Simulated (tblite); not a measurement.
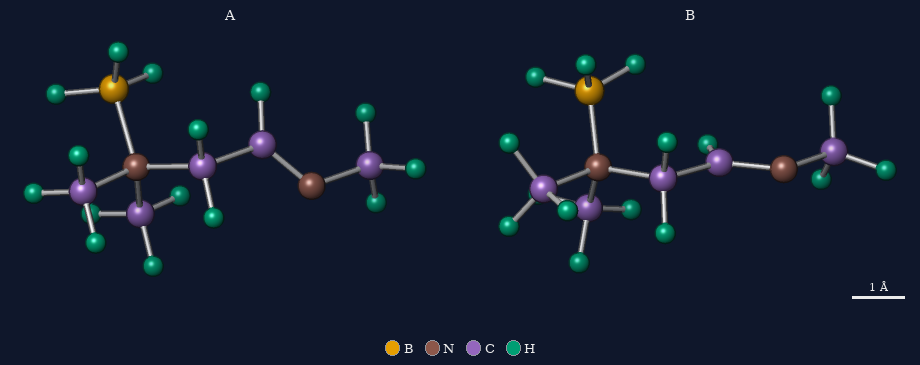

Two geometries of C5H15BN2, drawn at one scale. One is the start of a relaxation, the other its converged end. Style: ball-and-stick. Shown at a tilt.

Theory: tblite 0.8.0, GFN2-xTB geometry optimisation, gas phase. 

Which one is relaxed?

Structure A is the relaxed one. The largest move after the best rigid fit is that of an H atom, 1.82 Å. Largest moves by element: H 1.82 Å, N 0.53 Å, B 0.40 Å, C 0.39 Å. Some distances before and after: B–N 1.506 → 1.654 Å, C–H 1.145 → 1.094 Å, C–H 1.131 → 1.088 Å, C–N 1.294 → 1.255 Å. Among the angles between lasting bonds that change: N–C–H 116.9° → 109.5°, N–B–H 114.5° → 107.5°, H–B–H 105.5° → 112.5°. Groups turn about C–C by about 60°, C–N by about 55°, C–N by about 50°. Over 178 geometry steps the energy falls by 114.8 kJ/mol.

Timing: the GFN2-xTB geometry optimisation behind this (23 atoms in its input) took 6.1 s (wall time) on one thread of Intel Xeon at 2.5 GHz, with a peak memory of 0.18 GiB. The host was shared, so the time is rough.
